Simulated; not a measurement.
Molecular dynamics, with input and output: TaH₄ClO₄ (part 1 of 2)

TaH₄ClO₄, computed with RHF/def2-SVP.

It belongs to a series of runs on one base structure; here: dynamics from the start. Figures and captions count atoms from 1; the log counts them from 0 in places.

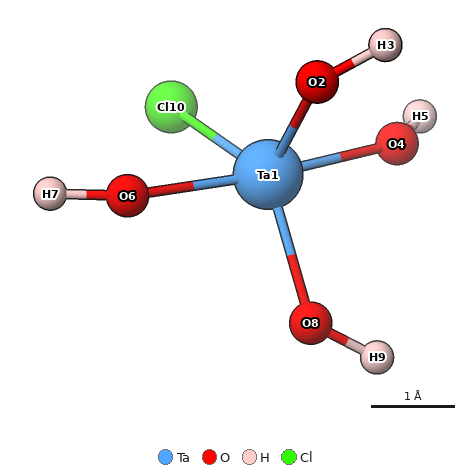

**Figure 1.** The starting structure (ball-and-stick view, seen at a tilt; atoms are numbered from 1 in the order of the input). Sticks mark near contacts. Bond lengths as drawn: Cl–Ta 2.42 Å, H–O 0.94 to 0.95 Å and O–Ta 1.88 to 1.92 Å.

## Summary

- outcome: finished
- mean temperature over the second half: 386 K
- trajectory: 150 steps, 75 fs
- ensemble: nvt_langevin
- temperature in the input: 700.0 K
- time step: 0.5 fs
- potential energy (last step): −22246.2323 eV
- mean-field energy (last step): −22246.2323 eV
- largest force (length of the vector) (last step): 1.627 eV/Å
- hardware: 2 threads of Arm Neoverse V1, 24 GiB of memory available, shared host
- wall time: 7.3 min (CPU time 11 min)
- peak memory: 0.29 GiB

## Notes

So short a trajectory is not equilibrated. The logged temperature at the start can lie below the typed one, since it is counted over all degrees of freedom. The temperature stays far from the 700 K of the thermostat over the second half: the run isn't equilibrated.

## Input
```yaml
crystal:
  periodic: [false, false, false]
  atoms:
    - { symbol: Ta, position_ang: [-0.057469, -0.113097, -0.001065] }
    - { symbol: O, position_ang: [1.831205, -0.026197, -0.006207] }
    - { symbol: H, position_ang: [2.422841, -0.003185, 0.731185] }
    - { symbol: O, position_ang: [-0.096277, -0.319041, 1.906414] }
    - { symbol: H, position_ang: [-0.404838, -0.890588, 2.588932] }
    - { symbol: O, position_ang: [-0.198274, -0.203841, -1.875479] }
    - { symbol: H, position_ang: [-0.470391, -0.595885, -2.686402] }
    - { symbol: O, position_ang: [-0.886516, 1.58248, 0.116634] }
    - { symbol: H, position_ang: [-1.099678, 2.079405, 0.892509] }
    - { symbol: Cl, position_ang: [-1.283403, -2.19415, 0.007179] }
basis:
  gaussian: { orbitals: def2-SVP }
hamiltonian:
  xc: hf
md:
  timestep: 0.5
  n_steps: 150
  ensemble: nvt_langevin
  temperature: 700.0
  initial_velocities: maxwell_boltzmann
  seed: 525293
  friction: 0.001
  masses: [{ species: H, mass: 2.014 }]
```

Launch command:
```bash
dft run input.yaml --threads 2 --pin off --max-ram 3072MiB --backend cpu --events-out ev --progress --plain --runs-dir out
```

## What the program printed
```
Engine: dft, aarch64-unknown-linux-gnu
Functional definition: HF
  exchange = exact_x
  correlation = 0
1301 factors; integrals over basis functions are off by at most 2.8e-4 eV
mean field evaluation 1: about -22237.5026 eV, gradient 7.0e1 eV
mean field evaluation 2: about -22237.6724 eV, gradient 7.0e1 eV
mean field evaluation 4: about -22246.5390 eV, gradient 4.4e0 eV
mean field evaluation 8: about -22246.6265 eV, gradient 3.4e-1 eV
mean field -22246.62695579 eV, -817.5484613200 hartree, gradient 1.9e-5 eV, S^2 0.000000; 0 other end points of the search recorded, 0 dependent functions left out
the calculation of the forces begins
reference -22246.62695579 eV, -817.5484613200 hartree; 33, 33 occupied and 93, 93 virtual orbitals, 1301 factors
md step     0: t =     0.00 fs  T =   630.0 K  F+E_penalty+E_count = -22246.62695579 eV  E_kin = 0.814338 eV  (37 SCF iters)
these checks for a lower state are left out or cut short: starts, cluster_reference, orbital_swaps, neighbouring_geometries, increment
1301 factors; integrals over basis functions are off by at most 2.7e-4 eV
mean field evaluation 16: about -22246.2969 eV, gradient 6.6e0 eV
mean field -22246.61816637 eV, -817.5481383149 hartree, gradient 1.7e-5 eV, S^2 0.000000; 0 other end points of the search recorded, 0 dependent functions left out
the calculation of the forces begins
reference -22246.61816637 eV, -817.5481383149 hartree; 33, 33 occupied and 93, 93 virtual orbitals, 1301 factors
md step     1: t =     0.50 fs  T =   620.7 K  F+E_penalty+E_count = -22246.61816637 eV  E_kin = 0.802314 eV  (39 SCF iters)
[... from here on the SCF iterations and repeated set-up lines of each step are left out, up to the last step ...]
md step     2: t =     1.00 fs  T =   605.2 K  F+E_penalty+E_count = -22246.59422406 eV  E_kin = 0.782229 eV  (39 SCF iters)
md step     3: t =     1.50 fs  T =   603.5 K  F+E_penalty+E_count = -22246.56255239 eV  E_kin = 0.780024 eV  (39 SCF iters)
md step     4: t =     2.00 fs  T =   582.5 K  F+E_penalty+E_count = -22246.53358864 eV  E_kin = 0.752913 eV  (39 SCF iters)
md step     5: t =     2.50 fs  T =   558.4 K  F+E_penalty+E_count = -22246.51665510 eV  E_kin = 0.721773 eV  (39 SCF iters)
md step     6: t =     3.00 fs  T =   562.3 K  F+E_penalty+E_count = -22246.51386481 eV  E_kin = 0.726856 eV  (39 SCF iters)
md step     7: t =     3.50 fs  T =   567.1 K  F+E_penalty+E_count = -22246.51970625 eV  E_kin = 0.733004 eV  (39 SCF iters)
md step     8: t =     4.00 fs  T =   583.0 K  F+E_penalty+E_count = -22246.52709084 eV  E_kin = 0.753625 eV  (39 SCF iters)
md step     9: t =     4.50 fs  T =   583.8 K  F+E_penalty+E_count = -22246.52853439 eV  E_kin = 0.754636 eV  (39 SCF iters)
md step    10: t =     5.00 fs  T =   580.5 K  F+E_penalty+E_count = -22246.51863991 eV  E_kin = 0.750317 eV  (39 SCF iters)
md step    11: t =     5.50 fs  T =   557.2 K  F+E_penalty+E_count = -22246.49498070 eV  E_kin = 0.720209 eV  (40 SCF iters)
md step    12: t =     6.00 fs  T =   536.6 K  F+E_penalty+E_count = -22246.45919068 eV  E_kin = 0.693592 eV  (40 SCF iters)
md step    13: t =     6.50 fs  T =   497.7 K  F+E_penalty+E_count = -22246.41596091 eV  E_kin = 0.643388 eV  (40 SCF iters)
md step    14: t =     7.00 fs  T =   454.3 K  F+E_penalty+E_count = -22246.37185510 eV  E_kin = 0.587278 eV  (40 SCF iters)
md step    15: t =     7.50 fs  T =   416.8 K  F+E_penalty+E_count = -22246.33358755 eV  E_kin = 0.538775 eV  (41 SCF iters)
md step    16: t =     8.00 fs  T =   394.6 K  F+E_penalty+E_count = -22246.30660572 eV  E_kin = 0.510039 eV  (41 SCF iters)
md step    17: t =     8.50 fs  T =   377.1 K  F+E_penalty+E_count = -22246.29324728 eV  E_kin = 0.487409 eV  (41 SCF iters)
md step    18: t =     9.00 fs  T =   377.9 K  F+E_penalty+E_count = -22246.29284231 eV  E_kin = 0.488504 eV  (38 SCF iters)
md step    19: t =     9.50 fs  T =   379.0 K  F+E_penalty+E_count = -22246.30085503 eV  E_kin = 0.489876 eV  (40 SCF iters)
md step    20: t =    10.00 fs  T =   392.3 K  F+E_penalty+E_count = -22246.30976996 eV  E_kin = 0.507064 eV  (40 SCF iters)
md step    21: t =    10.50 fs  T =   400.7 K  F+E_penalty+E_count = -22246.31171709 eV  E_kin = 0.518001 eV  (40 SCF iters)
md step    22: t =    11.00 fs  T =   392.2 K  F+E_penalty+E_count = -22246.29999173 eV  E_kin = 0.506974 eV  (40 SCF iters)
md step    23: t =    11.50 fs  T =   363.0 K  F+E_penalty+E_count = -22246.27190782 eV  E_kin = 0.469246 eV  (40 SCF iters)
md step    24: t =    12.00 fs  T =   334.6 K  F+E_penalty+E_count = -22246.23115944 eV  E_kin = 0.432488 eV  (40 SCF iters)
md step    25: t =    12.50 fs  T =   302.7 K  F+E_penalty+E_count = -22246.18628481 eV  E_kin = 0.391219 eV  (41 SCF iters)
md step    26: t =    13.00 fs  T =   274.6 K  F+E_penalty+E_count = -22246.14893614 eV  E_kin = 0.354903 eV  (41 SCF iters)
md step    27: t =    13.50 fs  T =   259.4 K  F+E_penalty+E_count = -22246.12861912 eV  E_kin = 0.335322 eV  (41 SCF iters)
md step    28: t =    14.00 fs  T =   259.1 K  F+E_penalty+E_count = -22246.12665384 eV  E_kin = 0.334966 eV  (41 SCF iters)
md step    29: t =    14.50 fs  T =   263.4 K  F+E_penalty+E_count = -22246.13807275 eV  E_kin = 0.340479 eV  (40 SCF iters)
md step    30: t =    15.00 fs  T =   279.7 K  F+E_penalty+E_count = -22246.15432804 eV  E_kin = 0.361578 eV  (40 SCF iters)
md step    31: t =    15.50 fs  T =   292.4 K  F+E_penalty+E_count = -22246.16699389 eV  E_kin = 0.377921 eV  (40 SCF iters)
md step    32: t =    16.00 fs  T =   293.9 K  F+E_penalty+E_count = -22246.16997196 eV  E_kin = 0.379909 eV  (40 SCF iters)
md step    33: t =    16.50 fs  T =   283.1 K  F+E_penalty+E_count = -22246.16064865 eV  E_kin = 0.365969 eV  (40 SCF iters)
md step    34: t =    17.00 fs  T =   266.0 K  F+E_penalty+E_count = -22246.14044591 eV  E_kin = 0.343887 eV  (41 SCF iters)
md step    35: t =    17.50 fs  T =   251.0 K  F+E_penalty+E_count = -22246.11381482 eV  E_kin = 0.324481 eV  (41 SCF iters)
md step    36: t =    18.00 fs  T =   224.3 K  F+E_penalty+E_count = -22246.08774661 eV  E_kin = 0.289948 eV  (40 SCF iters)
md step    37: t =    18.50 fs  T =   217.7 K  F+E_penalty+E_count = -22246.07043252 eV  E_kin = 0.281439 eV  (39 SCF iters)
md step    38: t =    19.00 fs  T =   210.7 K  F+E_penalty+E_count = -22246.06698283 eV  E_kin = 0.272290 eV  (41 SCF iters)
md step    39: t =    19.50 fs  T =   221.9 K  F+E_penalty+E_count = -22246.07847345 eV  E_kin = 0.286892 eV  (41 SCF iters)
md step    40: t =    20.00 fs  T =   240.3 K  F+E_penalty+E_count = -22246.10309686 eV  E_kin = 0.310644 eV  (40 SCF iters)
md step    41: t =    20.50 fs  T =   262.7 K  F+E_penalty+E_count = -22246.13512332 eV  E_kin = 0.339547 eV  (40 SCF iters)
md step    42: t =    21.00 fs  T =   277.2 K  F+E_penalty+E_count = -22246.16632407 eV  E_kin = 0.358355 eV  (40 SCF iters)
md step    43: t =    21.50 fs  T =   296.4 K  F+E_penalty+E_count = -22246.19025807 eV  E_kin = 0.383098 eV  (41 SCF iters)
md step    44: t =    22.00 fs  T =   307.1 K  F+E_penalty+E_count = -22246.20097487 eV  E_kin = 0.396932 eV  (40 SCF iters)
md step    45: t =    22.50 fs  T =   303.3 K  F+E_penalty+E_count = -22246.19504522 eV  E_kin = 0.392088 eV  (40 SCF iters)
md step    46: t =    23.00 fs  T =   282.7 K  F+E_penalty+E_count = -22246.17631555 eV  E_kin = 0.365396 eV  (41 SCF iters)
md step    47: t =    23.50 fs  T =   267.9 K  F+E_penalty+E_count = -22246.15360542 eV  E_kin = 0.346331 eV  (40 SCF iters)
md step    48: t =    24.00 fs  T =   252.9 K  F+E_penalty+E_count = -22246.13806927 eV  E_kin = 0.326878 eV  (40 SCF iters)
md step    49: t =    24.50 fs  T =   259.0 K  F+E_penalty+E_count = -22246.13823632 eV  E_kin = 0.334753 eV  (41 SCF iters)
md step    50: t =    25.00 fs  T =   275.1 K  F+E_penalty+E_count = -22246.15561674 eV  E_kin = 0.355626 eV  (41 SCF iters)
md step    51: t =    25.50 fs  T =   301.4 K  F+E_penalty+E_count = -22246.18687790 eV  E_kin = 0.389556 eV  (40 SCF iters)
md step    52: t =    26.00 fs  T =   322.3 K  F+E_penalty+E_count = -22246.22289259 eV  E_kin = 0.416596 eV  (40 SCF iters)
md step    53: t =    26.50 fs  T =   345.6 K  F+E_penalty+E_count = -22246.25353708 eV  E_kin = 0.446701 eV  (40 SCF iters)
md step    54: t =    27.00 fs  T =   353.5 K  F+E_penalty+E_count = -22246.27145578 eV  E_kin = 0.456947 eV  (40 SCF iters)
md step    55: t =    27.50 fs  T =   358.3 K  F+E_penalty+E_count = -22246.27322901 eV  E_kin = 0.463184 eV  (40 SCF iters)
md step    56: t =    28.00 fs  T =   342.8 K  F+E_penalty+E_count = -22246.25989912 eV  E_kin = 0.443059 eV  (40 SCF iters)
md step    57: t =    28.50 fs  T =   329.0 K  F+E_penalty+E_count = -22246.23710720 eV  E_kin = 0.425239 eV  (38 SCF iters)
md step    58: t =    29.00 fs  T =   312.3 K  F+E_penalty+E_count = -22246.21264553 eV  E_kin = 0.403716 eV  (40 SCF iters)
md step    59: t =    29.50 fs  T =   299.3 K  F+E_penalty+E_count = -22246.19402756 eV  E_kin = 0.386870 eV  (41 SCF iters)
md step    60: t =    30.00 fs  T =   303.1 K  F+E_penalty+E_count = -22246.18721227 eV  E_kin = 0.391817 eV  (41 SCF iters)
md step    61: t =    30.50 fs  T =   304.5 K  F+E_penalty+E_count = -22246.19400752 eV  E_kin = 0.393546 eV  (41 SCF iters)
md step    62: t =    31.00 fs  T =   320.1 K  F+E_penalty+E_count = -22246.21283636 eV  E_kin = 0.413785 eV  (41 SCF iters)
md step    63: t =    31.50 fs  T =   343.8 K  F+E_penalty+E_count = -22246.23946078 eV  E_kin = 0.444383 eV  (40 SCF iters)
md step    64: t =    32.00 fs  T =   364.9 K  F+E_penalty+E_count = -22246.26573260 eV  E_kin = 0.471696 eV  (40 SCF iters)
md step    65: t =    32.50 fs  T =   377.9 K  F+E_penalty+E_count = -22246.28446668 eV  E_kin = 0.488463 eV  (40 SCF iters)
md step    66: t =    33.00 fs  T =   376.9 K  F+E_penalty+E_count = -22246.29074371 eV  E_kin = 0.487215 eV  (39 SCF iters)
md step    67: t =    33.50 fs  T =   367.1 K  F+E_penalty+E_count = -22246.28175508 eV  E_kin = 0.474461 eV  (39 SCF iters)
md step    68: t =    34.00 fs  T =   360.5 K  F+E_penalty+E_count = -22246.25970203 eV  E_kin = 0.466011 eV  (39 SCF iters)
md step    69: t =    34.50 fs  T =   336.9 K  F+E_penalty+E_count = -22246.23257070 eV  E_kin = 0.435533 eV  (39 SCF iters)
md step    70: t =    35.00 fs  T =   315.6 K  F+E_penalty+E_count = -22246.21150706 eV  E_kin = 0.407992 eV  (40 SCF iters)
md step    71: t =    35.50 fs  T =   319.3 K  F+E_penalty+E_count = -22246.20518437 eV  E_kin = 0.412790 eV  (41 SCF iters)
md step    72: t =    36.00 fs  T =   325.7 K  F+E_penalty+E_count = -22246.21698960 eV  E_kin = 0.420991 eV  (41 SCF iters)
md step    73: t =    36.50 fs  T =   347.9 K  F+E_penalty+E_count = -22246.24425212 eV  E_kin = 0.449705 eV  (41 SCF iters)
md step    74: t =    37.00 fs  T =   368.6 K  F+E_penalty+E_count = -22246.27764162 eV  E_kin = 0.476391 eV  (40 SCF iters)
md step    75: t =    37.50 fs  T =   379.0 K  F+E_penalty+E_count = -22246.30540882 eV  E_kin = 0.489866 eV  (40 SCF iters)
md step    76: t =    38.00 fs  T =   389.0 K  F+E_penalty+E_count = -22246.31993315 eV  E_kin = 0.502850 eV  (38 SCF iters)
md step    77: t =    38.50 fs  T =   391.8 K  F+E_penalty+E_count = -22246.31774635 eV  E_kin = 0.506436 eV  (40 SCF iters)
md step    78: t =    39.00 fs  T =   378.7 K  F+E_penalty+E_count = -22246.30101555 eV  E_kin = 0.489456 eV  (40 SCF iters)
md step    79: t =    39.50 fs  T =   361.1 K  F+E_penalty+E_count = -22246.27703106 eV  E_kin = 0.466728 eV  (40 SCF iters)
md step    80: t =    40.00 fs  T =   340.8 K  F+E_penalty+E_count = -22246.25560379 eV  E_kin = 0.440515 eV  (40 SCF iters)
md step    81: t =    40.50 fs  T =   341.6 K  F+E_penalty+E_count = -22246.24461346 eV  E_kin = 0.441530 eV  (41 SCF iters)
md step    82: t =    41.00 fs  T =   350.5 K  F+E_penalty+E_count = -22246.24758534 eV  E_kin = 0.453103 eV  (39 SCF iters)
md step    83: t =    41.50 fs  T =   371.4 K  F+E_penalty+E_count = -22246.26517536 eV  E_kin = 0.480119 eV  (39 SCF iters)
md step    84: t =    42.00 fs  T =   399.5 K  F+E_penalty+E_count = -22246.29447443 eV  E_kin = 0.516351 eV  (39 SCF iters)
md step    85: t =    42.50 fs  T =   421.1 K  F+E_penalty+E_count = -22246.32856494 eV  E_kin = 0.544342 eV  (39 SCF iters)
md step    86: t =    43.00 fs  T =   446.6 K  F+E_penalty+E_count = -22246.35842301 eV  E_kin = 0.577244 eV  (39 SCF iters)
md step    87: t =    43.50 fs  T =   462.0 K  F+E_penalty+E_count = -22246.37682859 eV  E_kin = 0.597160 eV  (39 SCF iters)
md step    88: t =    44.00 fs  T =   464.3 K  F+E_penalty+E_count = -22246.38024659 eV  E_kin = 0.600180 eV  (39 SCF iters)
md step    89: t =    44.50 fs  T =   452.8 K  F+E_penalty+E_count = -22246.36905699 eV  E_kin = 0.585348 eV  (39 SCF iters)
md step    90: t =    45.00 fs  T =   446.9 K  F+E_penalty+E_count = -22246.34885616 eV  E_kin = 0.577626 eV  (39 SCF iters)
md step    91: t =    45.50 fs  T =   437.9 K  F+E_penalty+E_count = -22246.32784153 eV  E_kin = 0.565983 eV  (39 SCF iters)
md step    92: t =    46.00 fs  T =   434.6 K  F+E_penalty+E_count = -22246.31503145 eV  E_kin = 0.561712 eV  (39 SCF iters)
md step    93: t =    46.50 fs  T =   442.0 K  F+E_penalty+E_count = -22246.31695759 eV  E_kin = 0.571358 eV  (39 SCF iters)
md step    94: t =    47.00 fs  T =   447.3 K  F+E_penalty+E_count = -22246.33353026 eV  E_kin = 0.578193 eV  (39 SCF iters)
md step    95: t =    47.50 fs  T =   469.3 K  F+E_penalty+E_count = -22246.35899293 eV  E_kin = 0.606573 eV  (39 SCF iters)
md step    96: t =    48.00 fs  T =   485.2 K  F+E_penalty+E_count = -22246.38366180 eV  E_kin = 0.627168 eV  (38 SCF iters)
md step    97: t =    48.50 fs  T =   494.6 K  F+E_penalty+E_count = -22246.39851108 eV  E_kin = 0.639345 eV  (39 SCF iters)
md step    98: t =    49.00 fs  T =   496.1 K  F+E_penalty+E_count = -22246.39756824 eV  E_kin = 0.641240 eV  (39 SCF iters)
md step    99: t =    49.50 fs  T =   493.4 K  F+E_penalty+E_count = -22246.37952863 eV  E_kin = 0.637724 eV  (39 SCF iters)
md step   100: t =    50.00 fs  T =   466.5 K  F+E_penalty+E_count = -22246.34851648 eV  E_kin = 0.603026 eV  (39 SCF iters)
md step   101: t =    50.50 fs  T =   441.3 K  F+E_penalty+E_count = -22246.31280484 eV  E_kin = 0.570413 eV  (39 SCF iters)
md step   102: t =    51.00 fs  T =   421.1 K  F+E_penalty+E_count = -22246.28217158 eV  E_kin = 0.544269 eV  (38 SCF iters)
md step   103: t =    51.50 fs  T =   402.2 K  F+E_penalty+E_count = -22246.26490701 eV  E_kin = 0.519839 eV  (39 SCF iters)
md step   104: t =    52.00 fs  T =   407.1 K  F+E_penalty+E_count = -22246.26430288 eV  E_kin = 0.526212 eV  (39 SCF iters)
md step   105: t =    52.50 fs  T =   410.5 K  F+E_penalty+E_count = -22246.27869363 eV  E_kin = 0.530587 eV  (39 SCF iters)
md step   106: t =    53.00 fs  T =   425.9 K  F+E_penalty+E_count = -22246.30319882 eV  E_kin = 0.550513 eV  (39 SCF iters)
md step   107: t =    53.50 fs  T =   448.0 K  F+E_penalty+E_count = -22246.32812083 eV  E_kin = 0.579061 eV  (39 SCF iters)
md step   108: t =    54.00 fs  T =   465.7 K  F+E_penalty+E_count = -22246.34348438 eV  E_kin = 0.601987 eV  (39 SCF iters)
md step   109: t =    54.50 fs  T =   463.0 K  F+E_penalty+E_count = -22246.34323725 eV  E_kin = 0.598426 eV  (39 SCF iters)
md step   110: t =    55.00 fs  T =   453.3 K  F+E_penalty+E_count = -22246.32631069 eV  E_kin = 0.585978 eV  (40 SCF iters)
md step   111: t =    55.50 fs  T =   427.1 K  F+E_penalty+E_count = -22246.29684274 eV  E_kin = 0.552068 eV  (40 SCF iters)
md step   112: t =    56.00 fs  T =   394.4 K  F+E_penalty+E_count = -22246.26400047 eV  E_kin = 0.509755 eV  (40 SCF iters)
md step   113: t =    56.50 fs  T =   373.0 K  F+E_penalty+E_count = -22246.23891660 eV  E_kin = 0.482136 eV  (40 SCF iters)
md step   114: t =    57.00 fs  T =   372.1 K  F+E_penalty+E_count = -22246.23014267 eV  E_kin = 0.480962 eV  (40 SCF iters)
md step   115: t =    57.50 fs  T =   371.9 K  F+E_penalty+E_count = -22246.23831125 eV  E_kin = 0.480680 eV  (40 SCF iters)
md step   116: t =    58.00 fs  T =   383.2 K  F+E_penalty+E_count = -22246.25821987 eV  E_kin = 0.495274 eV  (40 SCF iters)
md step   117: t =    58.50 fs  T =   417.5 K  F+E_penalty+E_count = -22246.28141336 eV  E_kin = 0.539679 eV  (40 SCF iters)
md step   118: t =    59.00 fs  T =   427.0 K  F+E_penalty+E_count = -22246.29767446 eV  E_kin = 0.551917 eV  (40 SCF iters)
md step   119: t =    59.50 fs  T =   429.1 K  F+E_penalty+E_count = -22246.30000257 eV  E_kin = 0.554678 eV  (40 SCF iters)
md step   120: t =    60.00 fs  T =   419.5 K  F+E_penalty+E_count = -22246.28566703 eV  E_kin = 0.542216 eV  (40 SCF iters)
md step   121: t =    60.50 fs  T =   398.3 K  F+E_penalty+E_count = -22246.25759686 eV  E_kin = 0.514812 eV  (40 SCF iters)
md step   122: t =    61.00 fs  T =   359.0 K  F+E_penalty+E_count = -22246.22371277 eV  E_kin = 0.464083 eV  (40 SCF iters)
md step   123: t =    61.50 fs  T =   331.8 K  F+E_penalty+E_count = -22246.19394156 eV  E_kin = 0.428921 eV  (40 SCF iters)
md step   124: t =    62.00 fs  T =   317.7 K  F+E_penalty+E_count = -22246.17716141 eV  E_kin = 0.410674 eV  (41 SCF iters)
md step   125: t =    62.50 fs  T =   311.8 K  F+E_penalty+E_count = -22246.17715816 eV  E_kin = 0.402974 eV  (41 SCF iters)
md step   126: t =    63.00 fs  T =   319.3 K  F+E_penalty+E_count = -22246.19290138 eV  E_kin = 0.412675 eV  (40 SCF iters)
md step   127: t =    63.50 fs  T =   348.7 K  F+E_penalty+E_count = -22246.22014066 eV  E_kin = 0.450755 eV  (40 SCF iters)
md step   128: t =    64.00 fs  T =   362.4 K  F+E_penalty+E_count = -22246.24930905 eV  E_kin = 0.468441 eV  (40 SCF iters)
md step   129: t =    64.50 fs  T =   378.2 K  F+E_penalty+E_count = -22246.27093590 eV  E_kin = 0.488871 eV  (40 SCF iters)
md step   130: t =    65.00 fs  T =   384.2 K  F+E_penalty+E_count = -22246.27872704 eV  E_kin = 0.496584 eV  (40 SCF iters)
md step   131: t =    65.50 fs  T =   378.0 K  F+E_penalty+E_count = -22246.26989405 eV  E_kin = 0.488540 eV  (40 SCF iters)
md step   132: t =    66.00 fs  T =   353.3 K  F+E_penalty+E_count = -22246.24605422 eV  E_kin = 0.456708 eV  (40 SCF iters)
md step   133: t =    66.50 fs  T =   332.0 K  F+E_penalty+E_count = -22246.21552858 eV  E_kin = 0.429161 eV  (40 SCF iters)
md step   134: t =    67.00 fs  T =   301.3 K  F+E_penalty+E_count = -22246.18887023 eV  E_kin = 0.389444 eV  (40 SCF iters)
md step   135: t =    67.50 fs  T =   288.1 K  F+E_penalty+E_count = -22246.17477971 eV  E_kin = 0.372354 eV  (40 SCF iters)
md step   136: t =    68.00 fs  T =   292.0 K  F+E_penalty+E_count = -22246.17912959 eV  E_kin = 0.377380 eV  (38 SCF iters)
md step   137: t =    68.50 fs  T =   309.5 K  F+E_penalty+E_count = -22246.20035342 eV  E_kin = 0.400061 eV  (41 SCF iters)
md step   138: t =    69.00 fs  T =   338.4 K  F+E_penalty+E_count = -22246.23000030 eV  E_kin = 0.437397 eV  (40 SCF iters)
md step   139: t =    69.50 fs  T =   358.9 K  F+E_penalty+E_count = -22246.25596125 eV  E_kin = 0.463904 eV  (40 SCF iters)
md step   140: t =    70.00 fs  T =   371.0 K  F+E_penalty+E_count = -22246.26939612 eV  E_kin = 0.479543 eV  (40 SCF iters)
md step   141: t =    70.50 fs  T =   362.4 K  F+E_penalty+E_count = -22246.26675511 eV  E_kin = 0.468433 eV  (40 SCF iters)
md step   142: t =    71.00 fs  T =   340.6 K  F+E_penalty+E_count = -22246.24921913 eV  E_kin = 0.440320 eV  (40 SCF iters)
md step   143: t =    71.50 fs  T =   317.2 K  F+E_penalty+E_count = -22246.22230578 eV  E_kin = 0.409963 eV  (40 SCF iters)
md step   144: t =    72.00 fs  T =   297.6 K  F+E_penalty+E_count = -22246.19274855 eV  E_kin = 0.384682 eV  (41 SCF iters)
```
